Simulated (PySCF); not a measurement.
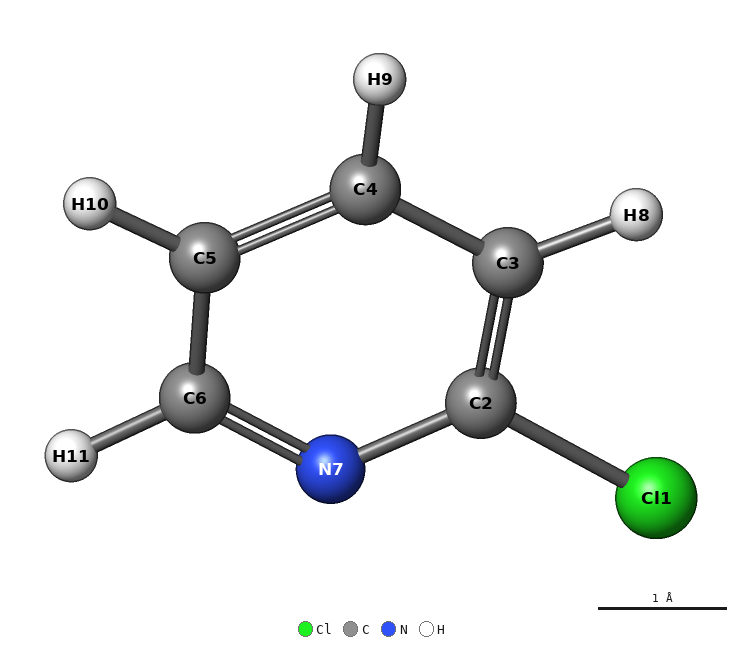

The view is orthographic, and the bar gives the scale. The geometry was computed by an optimisation with PBE0-D3(BJ)/def2-SVP. No frequency run is at hand to confirm it as a minimum.

Reconstruct the coordinates (Å) as seen: x to the right, y up, z towards the viewer, origin at the mean of the atomic positions.

```xyz
11
C5H4ClN
Cl   2.36  -1.46  -1.43
C    0.98  -0.72  -0.68
C    1.19   0.39   0.16
C    0.07   0.96   0.74
C   -1.19   0.43   0.48
C   -1.27  -0.67  -0.37
N   -0.20  -1.23  -0.94
H    2.20   0.76   0.33
H    0.18   1.82   1.40
H   -2.09   0.85   0.92
H   -2.24  -1.13  -0.61
```

The PBE0-D3(BJ)/def2-SVP geometry optimisation behind this (11 atoms in its input) took 33 s of wall time on one thread (processor not recorded).
